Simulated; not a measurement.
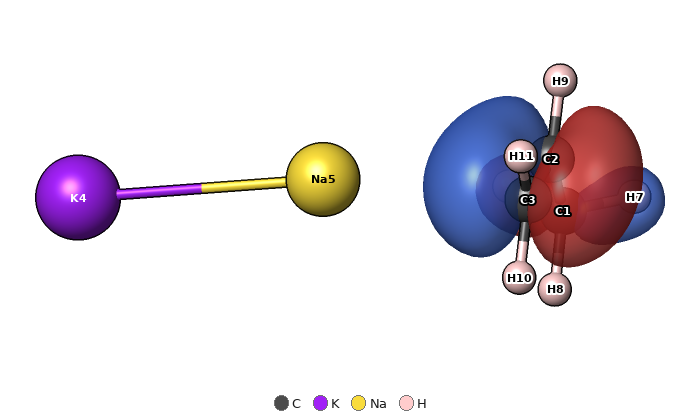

Figure 1: C₃H₆KNa. The HOMO−1 at ±0.15 Å⁻³ᐟ² (red and blue are the two phases), seen from one side.

Geometry: PBE0-D3(BJ)/def2-SVP.

These are results of an electronic-structure code, isolated molecule in a Gaussian basis; Kohn-Sham density functional theory, functional PBE0, not measurements.

```xyz
11

C    -0.7050    1.6304   -1.1042
C    -0.3543    0.6560   -0.0324
C     0.3926    0.9187    1.0474
K     5.6437    0.1620   -2.8535
Na    2.7324    0.3126   -0.7443
H    -0.2959    1.3053   -2.0782
H    -1.7976    1.6971   -1.2329
H    -0.3169    2.6366   -0.8894
H    -0.7357   -0.3652   -0.1641
H     0.7870    1.9228    1.2405
H     0.6050    0.1495    1.7957
```

What is the character of this orbital?

It lies mainly on C3 (about 40 %), C2 (about 30 %) and C1 (about 5 %); π-bonding across C3–C2. Its energy is −8.00 eV.

Run time: the run behind this (11 atoms in its input) needed 11 s of wall time on 2 threads of Arm Neoverse V1. The host was shared, and the program was a development build.
